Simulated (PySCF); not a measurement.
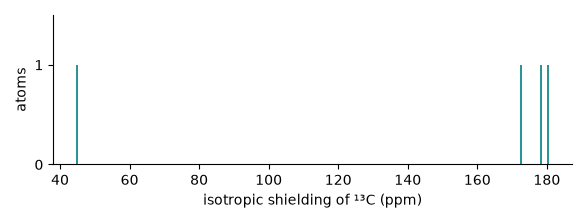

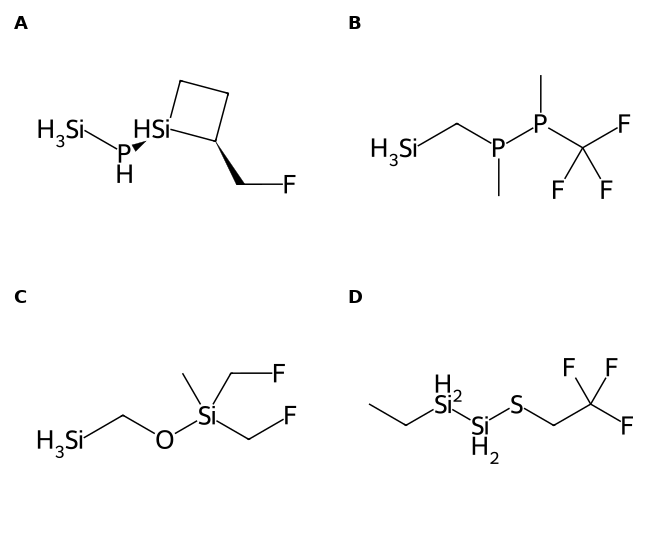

The sticks are computed shieldings of one of the molecules, for one fixed geometry (GFN2-xTB) with near-equal lines merged to their mean. Low shielding means a high chemical shift. Method: GIAO PBE0/pcSseg-1 NMR shielding, non-relativistic, gas phase (PySCF 2.14.0).

Match the spectrum to a structure.

B, `CP(C[SiH3])P(C)C(F)(F)F`. Its 4 C atoms give lines at 44.8, 172.7, 178.4, 180.4 ppm.

The geometry is semi-empirical. Around P, Si such bond lengths and angles can be off by a tenth of an ångström or more and by several degrees, and values that hang on the shape move with them.

Run times: 4 timed runs behind this (PBE0/pcSseg-1 NMR shielding; inputs of 20 to 21 atoms) took 75 s to 2 min of wall time each, on one thread of Arm Neoverse N1. The hosts were shared with other jobs, which can slow a run.
